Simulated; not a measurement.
# Where Na sits on Mo(100)

Na atoms on one face of a Mo(100) slab of four planes, one for every nine atoms of the outermost plane. The atoms were relaxed with PBE. Deeper planes are drawn paler.

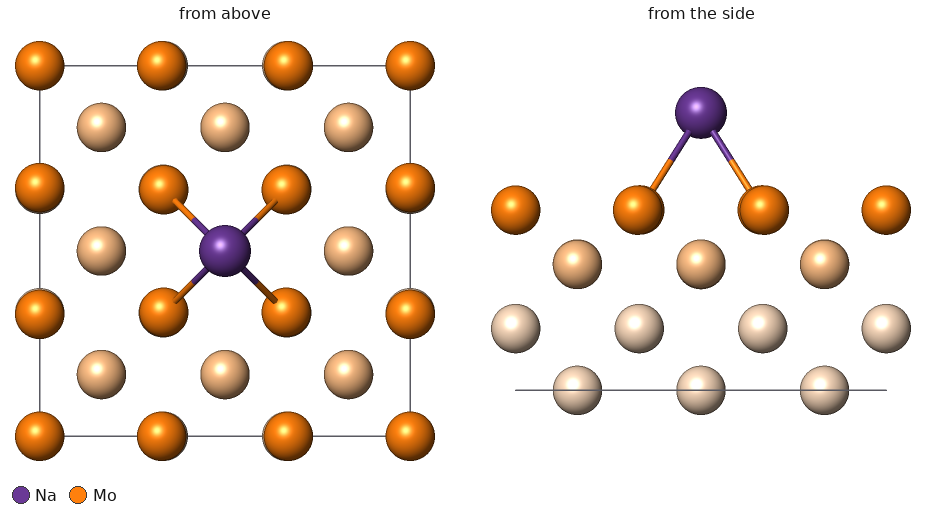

Each Na sits in a hollow between four atoms, 2.48 Å above the outermost plane of Mo, with Na–Mo distances of 3.32 Å. Whether another site would be lower in energy isn't told by this run.

The run (relaxation of atoms, PBE, NaMo36, 37 atoms, k-mesh 4×4×1, cutoff 420 eV) took 20 min on 4 threads of Arm Neoverse V1, shared host.
